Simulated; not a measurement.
# HoF2: one candidate of a structure search, part 2 of 3

Where does this trial cell of HoF2 go when cell and atoms are let free?

DFT PBE, scalar-relativistic, plane waves, PAW; 4f electrons in the core of a trivalent norm-conserving potential.

## 3. Coarse relaxation

Edit input.yaml of step 2 so:

```diff
@@ -25 +25,6 @@
   eigenvalues: true
+relax:
+  adjacent_minimum: "off"
+  f_tol: 0.04
+  max_steps: 70
+  cell: { stress_tol: 0.4 }
```

Run with:

```console
dft run input.yaml --threads 1 --pin off --max-ram 2560MiB --backend cpu --events-out ev --progress --plain --runs-dir out
```

Log:

```text
Warning: RAYON_NUM_THREADS=1 ignored (pool sized by the plan → 1); use --threads N
Ho: read from a norm-conserving record beside PAW files; such a site has no one-centre terms, and under a hybrid no exact exchange with its core (scaled_semilocal), whatever hamiltonian.pseudopotentials.frozen_core_exchange says
Engine: dft, aarch64-unknown-linux-gnu
Pseudopotentials: kind: paw
Pseudopotential: Ho, nc, valence charge 11, recommended cutoff 680.284656 eV (normal), <dir>
Pseudopotential: F, paw, valence charge 7, recommended cutoff 420 eV (normal), F.paw
Functional definition: PBE
  parameter kappa = 0.804
  parameter beta = 0.06672455060314922
  exchange = pbe_x(kappa = kappa, mu = beta*pi^2/3)
  correlation = pbe_c(beta = beta)
Crystal: 3 atoms, lattice volume = 57.856 Å³
Basis set: ecut = 690 eV, 2367 PW (Γ), exchange–correlation on 64×64×90 points (8 copies of the dense FFT grid, shifted against one another)
Bands: 17, of which v1, the nominal top of the filled ones, is band 13 counted from 1 (12 counted from 0)
Symmetry: 24 space group operations
Space group: P6/mmm (ITA 191), of the structure as read, at distance tolerance 3.9e-5 Å
k-points: 21 of 144
Non-local potential: Ho, projectors of the file, l = 0: 2, l = 1: 2, l = 2: 2, l = 3: 1
Non-local potential: F, projectors of the file, l = 0: 2, l = 1: 2, l = 2: 1
PAW form: soft (Blöchl's): semilocal exchange-correlation on the pseudo side does not see the compensation charge
PAW one-centre angular grid: F, 110 points (default); XC on 64 Gauss nodes
Initial density: superposition of atomic densities (chi_scale 0.1, normalization cell, long waves kept (reshape's long-wave potential 0.11 eV rms))
Initial wavefunctions: pseudopotential atomic-orbital guess
Functional: x = pbe(κ = 0.804, μ = 0.2195149727645171), c = pbe(β = 0.06672455060314922)
SCF iter   1: F=—  HF=-2833.667319 eV  |F-HF|=—  |Δ(HF+E_count)|=         —  Δρ=5.31e-1  dr2=2.87e2  ethr=3.10e-3  ⟨swp⟩=6.0  Hψ=1940  notcnv=0
preconditioner: auto → Kerker (q_TF=auto, 2.372 Å⁻¹)  [metal: Δε(μ)=0.038 eV  Ē_g=6.947 eV  σ=0.100 eV  W_gap=0.21  n_scr=20 (ndim 8)  ℏωp=20.1 eV  f_vac=0.000  D(μ)=2.49/eV (n_scr^D=22)]
SCF iter   2: F=—  HF=-2816.333864 eV  |F-HF|=—  |Δ(HF+E_count)|=    1.73e1  Δρ=5.39e-2  dr2=2.63e0  ethr=3.10e-3  ⟨swp⟩=5.0  Hψ=1130  notcnv=0  defer=3
preconditioner: auto → Resta (q_TF=auto, 2.372 Å⁻¹)  ε∞=15.8  [insulator: Δε(μ)=0.100 eV  Ē_g=4.583 eV  σ=0.100 eV  W_gap=0.51  n_scr=20 (ndim 8)  ℏωp=17.6 eV  f_vac=0.000  D(μ)=3.07/eV (n_scr^D=22)  ε∞_Penn≈15.8]
SCF iter   3: F=—  HF=-2816.169140 eV  |F-HF|=—  |Δ(HF+E_count)|=   1.65e-1  Δρ=2.35e-2  dr2=1.94e-1  ethr=3.10e-3  ⟨swp⟩=2.1  Hψ=615  notcnv=0  defer=1
SCF iter   4: F=—  HF=-2816.156605 eV  |F-HF|=—  |Δ(HF+E_count)|=   1.25e-2  Δρ=9.02e-3  dr2=5.43e-2  ethr=7.75e-4  ⟨swp⟩=2.9  Hψ=671  notcnv=0  defer=2
SCF iter   5: F=—  HF=-2816.147335 eV  |F-HF|=—  |Δ(HF+E_count)|=   9.27e-3  Δρ=5.92e-3  dr2=1.68e-2  ethr=2.17e-4  ⟨swp⟩=1.4  Hψ=392  notcnv=0  defer=2
SCF iter   6: F=—  HF=-2816.143893 eV  |F-HF|=—  |Δ(HF+E_count)|=   3.44e-3  Δρ=1.21e-3  dr2=6.07e-4  ethr=6.71e-5  ⟨swp⟩=2.3  Hψ=691  notcnv=0  defer=2
SCF iter   7: F=—  HF=-2816.143849 eV  |F-HF|=—  |Δ(HF+E_count)|=   4.43e-5  Δρ=1.30e-3  dr2=4.36e-4  ethr=2.43e-6  ⟨swp⟩=2.8  Hψ=541  notcnv=0  defer=2
SCF iter   8: F=—  HF=-2816.143740 eV  |F-HF|=—  |Δ(HF+E_count)|=   1.09e-4  Δρ=2.45e-4  dr2=2.39e-5  ethr=1.75e-6  ⟨swp⟩=2.5  Hψ=555  notcnv=0  defer=2
SCF iter   9: F=—  HF=-2816.143670 eV  |F-HF|=—  |Δ(HF+E_count)|=   6.99e-5  Δρ=6.11e-5  dr2=1.28e-6  ethr=9.55e-8  ⟨swp⟩=2.1  Hψ=579  notcnv=0  defer=2
SCF iter  10: F=-2816.143670 eV  HF=-2816.143670 eV  |F-HF|=7.94e-9  |Δ(HF+E_count)|=   7.69e-9  Δρ=4.87e-6  dr2=1.24e-8  ethr=4.00e-10  ⟨swp⟩=6.7  Hψ=2359  notcnv=0
SCF 1 converged in 10 iterations: F = -2816.143670 eV  dr2 = 1.24e-8
relax step   1: F+E_penalty+E_count = -2816.14367032 eV  Δ(F+E_penalty+E_count) = +0.000e0 eV  max|allowed force component| = 8.018e-17 eV/Å  Δτ_max = 0.0000 Å  P = -7.503 GPa  Ω = 57.856 Å³  (10 SCF iters, dr2 threshold 1.00e-7 eV, accepted)
Crystal: 3 atoms, lattice volume = 56.025 Å³
Basis set: ecut = 690 eV, 2263 PW (Γ), exchange–correlation on 64×64×90 points (8 copies of the dense FFT grid, shifted against one another)
Initial density: handed on by an earlier stage of this run
Initial wavefunctions: those handed on with the density
iter 1 solved again at ethr=1.34e-3 eV; its pass at ethr=3.10e-3 eV (dr2=3.34e-1 eV) is discarded
SCF iter   1: F=—  HF=-2816.933437 eV  |F-HF|=—  |Δ(HF+E_count)|=         —  Δρ=2.13e-2  dr2=3.35e-1  ethr=1.34e-3  ⟨swp⟩=1.1  Hψ=2534  notcnv=0
preconditioner: auto → Kerker (q_TF=auto, 2.385 Å⁻¹)  [metal: Δε(μ)=0.074 eV  Ē_g=5.170 eV  σ=0.100 eV  W_gap=0.38  n_scr=20 (ndim 8)  ℏωp=17.9 eV  f_vac=0.002  D(μ)=1.44/eV (n_scr^D=8)]
SCF iter   2: F=—  HF=-2816.907628 eV  |F-HF|=—  |Δ(HF+E_count)|=   2.58e-2  Δρ=1.98e-2  dr2=1.65e-1  ethr=1.34e-3  ⟨swp⟩=2.1  Hψ=580  notcnv=0
preconditioner: auto → Resta (q_TF=auto, 2.385 Å⁻¹)  ε∞=14.7  [insulator: Δε(μ)=0.149 eV  Ē_g=4.834 eV  σ=0.100 eV  W_gap=0.70  n_scr=20 (ndim 8)  ℏωp=17.9 eV  f_vac=0.005  D(μ)=2.29/eV (n_scr^D=20)  ε∞_Penn≈14.7]
SCF iter   3: F=—  HF=-2816.887031 eV  |F-HF|=—  |Δ(HF+E_count)|=   2.06e-2  Δρ=5.23e-3  dr2=2.08e-2  ethr=6.62e-4  ⟨swp⟩=2.0  Hψ=635  notcnv=0
SCF iter   4: F=—  HF=-2816.886889 eV  |F-HF|=—  |Δ(HF+E_count)|=   1.42e-4  Δρ=8.12e-3  dr2=4.52e-2  ethr=8.31e-5  ⟨swp⟩=2.0  Hψ=482  notcnv=0
SCF iter   5: F=—  HF=-2816.882977 eV  |F-HF|=—  |Δ(HF+E_count)|=   3.91e-3  Δρ=2.66e-3  dr2=4.42e-3  ethr=8.31e-5  ⟨swp⟩=1.0  Hψ=405  notcnv=0
SCF iter   6: F=—  HF=-2816.882609 eV  |F-HF|=—  |Δ(HF+E_count)|=   3.68e-4  Δρ=2.60e-4  dr2=9.47e-5  ethr=1.77e-5  ⟨swp⟩=1.0  Hψ=386  notcnv=0  defer=1
SCF iter   7: F=—  HF=-2816.882517 eV  |F-HF|=—  |Δ(HF+E_count)|=   9.16e-5  Δρ=8.28e-5  dr2=1.24e-5  ethr=3.79e-7  ⟨swp⟩=1.7  Hψ=377  notcnv=0  defer=1
SCF iter   8: F=—  HF=-2816.882517 eV  |F-HF|=—  |Δ(HF+E_count)|=   5.86e-7  Δρ=7.97e-5  dr2=6.10e-6  ethr=4.95e-8  ⟨swp⟩=1.8  Hψ=409  notcnv=0  defer=1
SCF iter   9: F=-2816.882516 eV  HF=-2816.882516 eV  |F-HF|=1.22e-7  |Δ(HF+E_count)|=   4.77e-7  Δρ=1.17e-5  dr2=1.43e-7  ethr=1.20e-9  ⟨swp⟩=5.2  Hψ=1592  notcnv=0
SCF 2 converged in 9 iterations: F = -2816.882516 eV  dr2 = 1.43e-7
relax step   2: F+E_penalty+E_count = -2816.88251596 eV  Δ(F+E_penalty+E_count) = -7.388e-1 eV  max|allowed force component| = 7.710e-17 eV/Å  Δτ_max = 0.0000 Å  P = -8.525 GPa  Ω = 56.025 Å³  energy of the carried Pulay correction = +5.989e-5 eV  (9 SCF iters, dr2 threshold 3.00e-7 eV, accepted)
Crystal: 3 atoms, lattice volume = 54.005 Å³
Basis set: ecut = 690 eV, 2245 PW (Γ), exchange–correlation on 64×64×90 points (8 copies of the dense FFT grid, shifted against one another)
iter 1 solved again at ethr=9.42e-5 eV; its pass at ethr=3.10e-3 eV (dr2=2.36e-2 eV) is discarded
SCF iter   1: F=—  HF=-2817.664512 eV  |F-HF|=—  |Δ(HF+E_count)|=         —  Δρ=7.31e-3  dr2=2.38e-2  ethr=9.42e-5  ⟨swp⟩=1.8  Hψ=2645  notcnv=0
preconditioner: auto → Kerker (q_TF=auto, 2.400 Å⁻¹)  [metal: Δε(μ)=0.025 eV  Ē_g=5.409 eV  σ=0.100 eV  W_gap=0.14  n_scr=20 (ndim 8)  ℏωp=18.2 eV  f_vac=0.000  D(μ)=2.60/eV (n_scr^D=22)]
SCF iter   2: F=—  HF=-2817.661207 eV  |F-HF|=—  |Δ(HF+E_count)|=   3.30e-3  Δρ=3.94e-3  dr2=5.38e-3  ethr=9.42e-5  ⟨swp⟩=2.4  Hψ=559  notcnv=0
SCF iter   3: F=—  HF=-2817.660729 eV  |F-HF|=—  |Δ(HF+E_count)|=   4.79e-4  Δρ=2.01e-3  dr2=2.78e-3  ethr=2.15e-5  ⟨swp⟩=2.2  Hψ=493  notcnv=0
SCF iter   4: F=—  HF=-2817.660320 eV  |F-HF|=—  |Δ(HF+E_count)|=   4.09e-4  Δρ=4.34e-4  dr2=1.74e-4  ethr=1.11e-5  ⟨swp⟩=2.8  Hψ=597  notcnv=0
SCF iter   5: F=—  HF=-2817.660219 eV  |F-HF|=—  |Δ(HF+E_count)|=   1.01e-4  Δρ=1.01e-4  dr2=7.48e-6  ethr=6.95e-7  ⟨swp⟩=2.2  Hψ=521  notcnv=0
SCF iter   6: F=—  HF=-2817.660223 eV  |F-HF|=—  |Δ(HF+E_count)|=   4.02e-6  Δρ=3.43e-5  dr2=1.16e-6  ethr=2.99e-8  ⟨swp⟩=2.4  Hψ=600  notcnv=0
SCF iter   7: F=-2817.660225 eV  HF=-2817.660224 eV  |F-HF|=1.11e-7  |Δ(HF+E_count)|=   1.48e-6  Δρ=1.10e-5  dr2=9.54e-8  ethr=1.20e-9  ⟨swp⟩=7.6  Hψ=1917  notcnv=0
SCF 3 converged in 7 iterations: F = -2817.660225 eV  dr2 = 9.54e-8
relax step   3: F+E_penalty+E_count = -2817.66022451 eV  Δ(F+E_penalty+E_count) = -7.777e-1 eV  max|allowed force component| = 8.327e-17 eV/Å  Δτ_max = 0.0000 Å  P = -9.264 GPa  Ω = 54.005 Å³  energy of the carried Pulay correction = +1.320e-4 eV  (7 SCF iters, dr2 threshold 3.00e-7 eV, accepted)
[... from here on, the SCF cycles and remarks between the steps are left out ...]
relax step   4: F+E_penalty+E_count = -2818.35875956 eV  Δ(F+E_penalty+E_count) = -6.985e-1 eV  max|allowed force component| = 1.203e-16 eV/Å  Δτ_max = 0.0000 Å  P = -9.602 GPa  Ω = 51.747 Å³  energy of the carried Pulay correction = +2.200e-4 eV  (6 SCF iters, dr2 threshold 3.00e-7 eV, accepted)
relax step   5: F+E_penalty+E_count = -2818.92089102 eV  Δ(F+E_penalty+E_count) = -5.621e-1 eV  max|allowed force component| = 3.701e-17 eV/Å  Δτ_max = 0.0000 Å  P = -8.979 GPa  Ω = 48.985 Å³  energy of the carried Pulay correction = +3.398e-4 eV  (6 SCF iters, dr2 threshold 3.00e-7 eV, accepted)
relax step   6: F+E_penalty+E_count = -2819.38048114 eV  Δ(F+E_penalty+E_count) = -4.596e-1 eV  max|allowed force component| = 1.172e-16 eV/Å  Δτ_max = 0.0000 Å  P = -7.459 GPa  Ω = 45.917 Å³  energy of the carried Pulay correction = +4.847e-4 eV  (6 SCF iters, dr2 threshold 3.00e-7 eV, accepted)
relax step   7: F+E_penalty+E_count = -2819.82792341 eV  Δ(F+E_penalty+E_count) = -4.474e-1 eV  max|allowed force component| = 6.168e-17 eV/Å  Δτ_max = 0.0000 Å  P = -5.552 GPa  Ω = 43.096 Å³  energy of the carried Pulay correction = +6.253e-4 eV  (6 SCF iters, dr2 threshold 3.00e-7 eV, accepted)
relax step   8: F+E_penalty+E_count = -2820.23616619 eV  Δ(F+E_penalty+E_count) = -4.082e-1 eV  max|allowed force component| = 6.476e-17 eV/Å  Δτ_max = 0.0000 Å  P = -2.150 GPa  Ω = 40.584 Å³  energy of the carried Pulay correction = +7.560e-4 eV  (6 SCF iters, dr2 threshold 3.00e-7 eV, accepted)
relax step   9: F+E_penalty+E_count = -2820.41887543 eV  Δ(F+E_penalty+E_count) = -1.827e-1 eV  max|allowed force component| = 4.626e-17 eV/Å  Δτ_max = 0.0000 Å  P = +1.993 GPa  Ω = 38.458 Å³  energy of the carried Pulay correction = +8.689e-4 eV  (6 SCF iters, dr2 threshold 3.00e-7 eV, accepted)
relax step  10: F+E_penalty+E_count = -2820.42312888 eV  Δ(F+E_penalty+E_count) = -4.253e-3 eV  max|allowed force component| = 8.327e-17 eV/Å  Δτ_max = 0.0000 Å  P = +0.696 GPa  Ω = 38.977 Å³  energy of the carried Pulay correction = +8.362e-4 eV  (6 SCF iters, dr2 threshold 3.00e-7 eV, accepted)
relax step  11: F+E_penalty+E_count = -2820.42446620 eV  Δ(F+E_penalty+E_count) = -1.337e-3 eV  max|allowed force component| = 1.079e-16 eV/Å  Δτ_max = 0.0000 Å  P = -0.015 GPa  Ω = 39.289 Å³  energy of the carried Pulay correction = +8.156e-4 eV  (6 SCF iters, dr2 threshold 3.00e-7 eV, accepted)
relax step  12: F+E_penalty+E_count = -2820.42554506 eV  Δ(F+E_penalty+E_count) = -1.079e-3 eV  max|allowed force component| = 9.252e-17 eV/Å  Δτ_max = 0.0000 Å  P = -0.173 GPa  Ω = 39.361 Å³  energy of the carried Pulay correction = +8.099e-4 eV  (6 SCF iters, dr2 threshold 3.00e-7 eV, accepted)
relax step  13: F+E_penalty+E_count = -2820.43615577 eV  Δ(F+E_penalty+E_count) = -1.061e-2 eV  max|allowed force component| = 4.626e-18 eV/Å  Δτ_max = 0.0000 Å  P = -0.596 GPa  Ω = 39.488 Å³  energy of the carried Pulay correction = +7.991e-4 eV  (6 SCF iters, dr2 threshold 3.00e-7 eV, accepted)
relax step  14: F+E_penalty+E_count = -2820.52045213 eV  Δ(F+E_penalty+E_count) = -8.430e-2 eV  max|allowed force component| = 3.084e-17 eV/Å  Δτ_max = 0.0000 Å  P = -2.626 GPa  Ω = 39.955 Å³  energy of the carried Pulay correction = +7.585e-4 eV  (6 SCF iters, dr2 threshold 3.00e-7 eV, accepted)
relax step  15: F+E_penalty+E_count = -2820.36751470 eV  Δ(F+E_penalty+E_count) = +1.529e-1 eV  max|allowed force component| = 1.542e-17 eV/Å  Δτ_max = 0.0000 Å  P = -1.467 GPa  Ω = 38.766 Å³  energy of the carried Pulay correction = +8.088e-4 eV  (6 SCF iters, dr2 threshold 3.00e-7 eV, rejected (line search))
relax step  16: F+E_penalty+E_count = -2820.53880113 eV  Δ(F+E_penalty+E_count) = -1.835e-2 eV  max|allowed force component| = 3.392e-17 eV/Å  Δτ_max = 0.0000 Å  P = -1.538 GPa  Ω = 38.858 Å³  energy of the carried Pulay correction = +8.167e-4 eV  (7 SCF iters, accepted)
relax step  17: F+E_penalty+E_count = -2820.54756184 eV  Δ(F+E_penalty+E_count) = -8.761e-3 eV  max|allowed force component| = 5.551e-17 eV/Å  Δτ_max = 0.0000 Å  P = +0.124 GPa  Ω = 38.328 Å³  energy of the carried Pulay correction = +8.542e-4 eV  (6 SCF iters, dr2 threshold 3.00e-7 eV, accepted)
relax step  18: F+E_penalty+E_count = -2820.54744634 eV  Δ(F+E_penalty+E_count) = +1.155e-4 eV  max|allowed force component| = 6.476e-17 eV/Å  Δτ_max = 0.0000 Å  P = +0.192 GPa  Ω = 38.328 Å³  stress off target by 4.51e-1 GPa  SCF on the basis re-selected at this cell (its energy is not comparable with the rows above)  (6 SCF iters)
relax step  19: F+E_penalty+E_count = -2820.54761506 eV  Δ(F+E_penalty+E_count) = -1.687e-4 eV  max|allowed force component| = 1.542e-17 eV/Å  Δτ_max = 0.0000 Å  P = +0.017 GPa  Ω = 38.383 Å³  energy of the carried Pulay correction = -2.698e-6 eV  (6 SCF iters, dr2 threshold 3.00e-7 eV, accepted)
iter 1 solved again at ethr=6.48e-8 eV; its pass at ethr=3.10e-3 eV (dr2=1.62e-5 eV) is discarded
SCF iter   1: F=—  HF=-2820.547601 eV  |F-HF|=—  |Δ(HF+E_count)|=         —  Δρ=1.14e-5  dr2=1.11e-9  ethr=6.48e-8  ⟨swp⟩=4.3  Hψ=3003  notcnv=0
eigensolver tolerance schedule: the retry pair's looser diagonalisation over-reported the residual by 14642.04 of it (diagonalisation noise at 0.44 of the residual, at the tolerance the schedule requests for it); recorded, not acted on — ethr = c·dr2/N_el stays at c = 1.0e-1
preconditioner: auto → none  [insulator: Δε(μ)=0.235 eV  Ē_g=17.532 eV  σ=0.100 eV  W_gap=0.67  n_scr=8 (ndim 8)  ℏωp=28.7 eV  f_vac=0.000  D(μ)=0.45/eV (n_scr^D=0)  ε∞_Penn≈3.7]
SCF iter   2: F=—  HF=-2820.547617 eV  |F-HF|=—  |Δ(HF+E_count)|=   1.54e-5  Δρ=5.75e-6  dr2=5.05e-10  ethr=4.42e-12  ⟨swp⟩=4.0  Hψ=1054  notcnv=0
iter 3 did not close the SCF: its close was put off for the readings that it lacked (scf_convergence_deferred on its scf_iter line)
SCF iter   3: F=-2820.547617 eV  HF=-2820.547617 eV  |F-HF|=6.02e-8  |Δ(HF+E_count)|=   1.20e-7  Δρ=3.29e-6  dr2=8.20e-11  ethr=2.02e-12  ⟨swp⟩=2.7  Hψ=574  notcnv=0
iter 4 did not close the SCF: its close was put off for the readings that it lacked (scf_convergence_deferred on its scf_iter line)
SCF iter   4: F=-2820.547617 eV  HF=-2820.547617 eV  |F-HF|=7.96e-11  |Δ(HF+E_count)|=   6.01e-8  Δρ=1.78e-7  dr2=4.71e-12  ethr=1.00e-12  ⟨swp⟩=2.5  Hψ=585  notcnv=0
iter 5 did not close the SCF: its close was put off for the readings that it lacked (scf_convergence_deferred on its scf_iter line)
SCF iter   5: F=-2820.547617 eV  HF=-2820.547617 eV  |F-HF|=1.82e-12  |Δ(HF+E_count)|=  7.87e-11  Δρ=7.42e-8  dr2=9.90e-13  ethr=1.00e-12  ⟨swp⟩=1.0  Hψ=357  notcnv=0
iter 6 did not close the SCF: its close was put off for the readings that it lacked (scf_convergence_deferred on its scf_iter line)
SCF iter   6: F=-2820.547617 eV  HF=-2820.547617 eV  |F-HF|=4.55e-13  |Δ(HF+E_count)|=  1.82e-12  Δρ=2.75e-8  dr2=1.02e-13  ethr=1.00e-12  ⟨swp⟩=1.0  Hψ=357  notcnv=0
SCF iter   7: F=-2820.547617 eV  HF=-2820.547617 eV  |F-HF|=0.00e0  |Δ(HF+E_count)|=    0.00e0  Δρ=9.70e-9  dr2=1.26e-14  ethr=1.00e-12  ⟨swp⟩=2.4  Hψ=1012  notcnv=0
SCF 20 converged in 7 iterations: F = -2820.547617 eV  dr2 = 1.26e-14
relax step  20: F+E_penalty+E_count = -2820.54761702 eV  Δ(F+E_penalty+E_count) = -1.962e-6 eV  max|allowed force component| = 2.776e-17 eV/Å  Δτ_max = 0.0000 Å  P = +0.017 GPa  Ω = 38.383 Å³  stress off target by 1.37e-1 GPa  SCF on the basis re-selected at this cell (its energy is not comparable with the rows above)  (7 SCF iters)
basis re-selected at this cell: Δ(F+E_penalty+E_count) = -1.962e-6 eV, ΔP = +0.000 GPa vs the last step (what re-selecting the basis moved, of the pressure what is left beyond the Pulay correction that the steps carried, after the strain that the cell walked since its last selection, with what the two solves' SCF thresholds leave and, on support functions, any second-order correction that the steps lacked; it is no measure of the basis error at this ecutwfc). This SCF's stress stands 1.37e-1 GPa from its target on what of the cell is left free (relax.cell.stress_tol is 4.00e-1 GPa) and its largest allowed force component is 2.78e-17 eV/Å (relax.f_tol is 4.00e-2 eV/Å): within both
SCF converged after 7 iterations
Free energy (F): -2820.547617 eV
Harris-Foulkes:  -2820.547617 eV  (|F-HF|=0.00e0)
Internal energy: -2820.545343 eV  (E = F + TS)
E sigma→0 (E₀):  -2820.546480 eV
Entropy (-TS):   -0.002274 eV (-0.758 meV/atom)
Fermi energy:    13.799771 eV
--- Per-component energies (eV) ---
  E_band       = -118.063181
  E_kinetic    = 711.759948
  E_local      = -1415.669540  (includes V_loc(G=0)·N_el)
  E_nonlocal   = 160.991358
  E_hartree    = 483.838073
  E_xc         = -463.064223
  E_vxc        = -411.078253  (∫ρ·V_xc dr)
  E_paw        = -400.755909  (= ΣΔE_a)
  E_vpaw       = -131.743236  (= ΣTr[D̂ρ^β])
  E_aug_tail   = 0.000398  (compensation charges beyond the density's cutoff)
  E_ewald      = -1897.645448
  E_smearing   = -0.002274  (= −TS)
  E_closure    = 0.000000  (closes the sum)
  Σ components = -2820.547617   (vs F -2820.547617, Δ=0.00e0)
--- Forces (eV/Å), atoms counted from 1 ---
  atom   1  Ho     0.00000000     0.00000000     0.00000000
  atom   2  F     -0.00000000    -0.00000000     0.00000000
  atom   3  F      0.00000000     0.00000000     0.00000000
  max |Σ_I F_I| component: 9.25e-18 eV/Å
--- Stress (GPa, compression-positive) ---
       -0.043402       0.000000       0.000000
        0.000000      -0.043402       0.000000
        0.000000       0.000000       0.136729
  P = ⅓ Tr σ = 0.0166 GPa (0.166 kbar)
--- Band table (eV; the first three rows and the last of 21) ---
  k-point 0: bands = ["-38.1301", "-13.1685", "-12.9197", "-12.9197", "-11.7383", "-11.4404", "4.3759", "4.3759", "6.7079", "7.2452", "7.2452", "7.5606", "10.4399", "13.1212", "15.9740", "15.9740", "18.6865"]
  k-point 1: bands = ["-37.9778", "-13.6199", "-12.7398", "-12.7398", "-12.1953", "-11.6158", "4.7872", "4.7872", "5.0226", "6.7577", "6.9727", "6.9727", "14.6382", "15.2956", "15.3106", "15.3106", "15.6035"]
  k-point 2: bands = ["-37.8206", "-14.5632", "-12.5509", "-12.5509", "-12.2337", "-11.4890", "3.7662", "5.2604", "5.2604", "6.0270", "6.6020", "6.6020", "14.0332", "14.0332", "14.5409", "14.5409", "17.0909"]
  k-point 20: bands = ["-37.8154", "-14.1080", "-12.6361", "-12.6361", "-12.1974", "-12.1974", "4.8636", "5.0433", "5.0433", "5.7895", "5.7895", "8.0461", "13.9647", "13.9647", "16.4993", "16.7222", "16.7222"]
--- Relaxed structure (18 steps of the walk, 17 accepted, 2 SCFs on fresh bases) ---
  F+E_penalty+E_count = -2820.54761702 eV   max|allowed force component| = 2.776e-17 eV/Å   (the final SCF, on the basis selected at the relaxed cell)
  cell:  # Å, volume = 38.3830 Å³
    - [4.029073538895175, 3.127455174628726e-9, 0.0]
    - [-2.0145367721560428, 3.4892800368351633, 0.0]
    - [0.0, 0.0, 2.7302241638334324]
  atoms:
    - { symbol: Ho, position: [-2.4961609667572766e-35, -9.883274243288817e-35, 0.5] }
    - { symbol: F, position: [0.33333333333333326, 0.6666666666666666, 0.0] }
    - { symbol: F, position: [0.6666666666666666, 0.3333333333333333, 0.0] }
```

Wall time 59 s (1 thread of Arm Neoverse V1, shared host); peak memory 0.33 GiB.

Step by step:

| step | E - E(step 1) (eV/cell) | largest force component (eV/Å) | pressure (GPa) | volume (Å³) |
| --- | --- | --- | --- | --- |
| 1 | 0.0000 | 0.0000 | -7.50 | 57.86 |
| 2 | -0.7388 | 0.0000 | -8.53 | 56.02 |
| 3 | -1.5166 | 0.0000 | -9.26 | 54.00 |
| 4 | -2.2151 | 0.0000 | -9.60 | 51.75 |
| 5 | -2.7772 | 0.0000 | -8.98 | 48.98 |
| 6 | -3.2368 | 0.0000 | -7.46 | 45.92 |
| 7 | -3.6843 | 0.0000 | -5.55 | 43.10 |
| 8 | -4.0925 | 0.0000 | -2.15 | 40.58 |
| 9 | -4.2752 | 0.0000 | 1.99 | 38.46 |
| 10 | -4.2795 | 0.0000 | 0.70 | 38.98 |
| 11 | -4.2808 | 0.0000 | -0.02 | 39.29 |
| 12 | -4.2819 | 0.0000 | -0.17 | 39.36 |
| 13 | -4.2925 | 0.0000 | -0.60 | 39.49 |
| 14 | -4.3768 | 0.0000 | -2.63 | 39.96 |
| 15 | -4.2238 | 0.0000 | -1.47 | 38.77 |
| 16 | -4.3951 | 0.0000 | -1.54 | 38.86 |
| 17 | -4.4039 | 0.0000 | 0.12 | 38.33 |
| 18 | -4.4038 | 0.0000 | 0.19 | 38.33 |
| 19 | -4.4039 | 0.0000 | 0.02 | 38.38 |
| 20 | -4.4039 | 0.0000 | 0.02 | 38.38 |

Step 1 is the start. Steps 18, 20 each repeat the geometry before them on a plane-wave basis chosen anew, so the energy can jump there without any move. Step 15 was tried and not accepted.

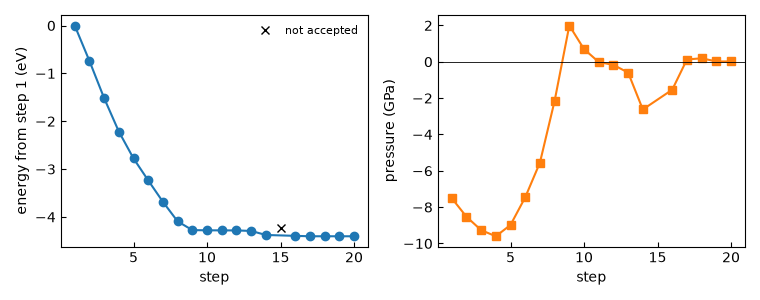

Energy and pressure along the relaxation.

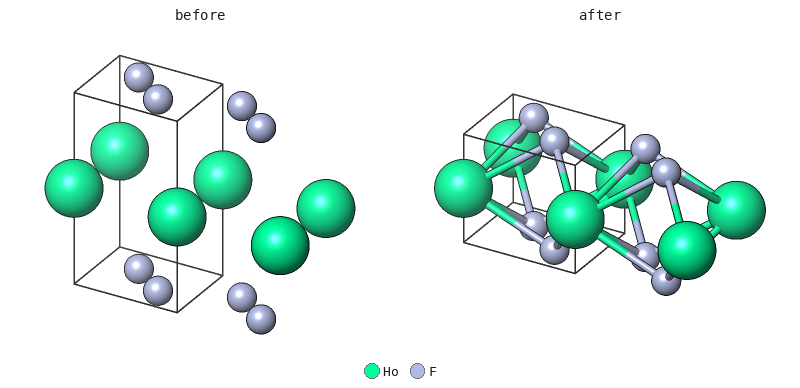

Before and after, at one scale.

|  | before | after | change |
| --- | --- | --- | --- |
| a (Å) | 3.719 | 4.029 | +8.3 % |
| b (Å) | 3.719 | 4.029 | +8.3 % |
| c (Å) | 4.830 | 2.730 | -43.5 % |
| volume (Å³/atom) | 19.29 | 12.79 | -33.7 % |
| shortest distance (Å) | 2.147 | 2.326 | +8.3 % |
| space group (0.01 Å) | P6/mmm | P6/mmm | same |

The run keeps the 24 symmetry operations of the start, so it could not have lowered the symmetry.

(Continued in part 3 of 3.)
